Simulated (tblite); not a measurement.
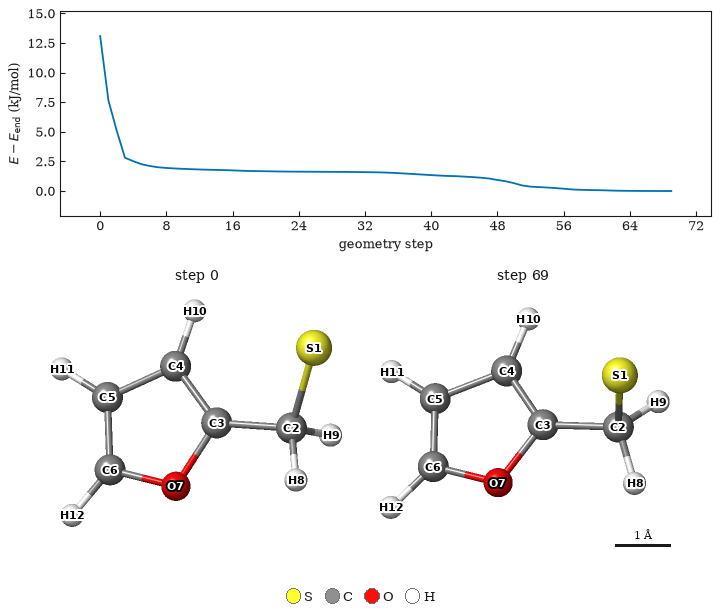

First and last geometry of a relaxation of C5H5OS (multiplicity 2), with the history of the run. Style: ball-and-stick. Shown at a tilt.

Computed with GFN2-xTB geometry optimisation, gas phase (tblite 0.8.0). 

**What do the curves and the structures tell?**

It converged. The largest move after the best rigid fit is that of S1, 0.77 Å. By element the largest moves are S 0.77 Å, H 0.62 Å, C 0.22 Å, O 0.20 Å. Near-neighbour distances that change, for instance: C3–C4 1.396 → 1.369 Å, C3–O7 1.371 → 1.349 Å, C2–H8 1.112 → 1.090 Å, C6–O7 1.362 → 1.343 Å. Among the angles between lasting bonds that change: H8–C2–H9 104.4° → 110.3°, S1–C2–H9 112.0° → 107.3°, C3–C2–H9 107.6° → 111.7°. Among other motions, torsion angles change about C2–C3 by about 40°. After 69 geometry steps the energy has fallen by 13.1 kJ/mol.

The GFN2-xTB geometry optimisation behind this (12 atoms in its input) took 0.33 s of wall time on one thread of Arm Neoverse V2, with a peak memory of 0.18 GiB. The host was shared with other jobs, which can slow a run.
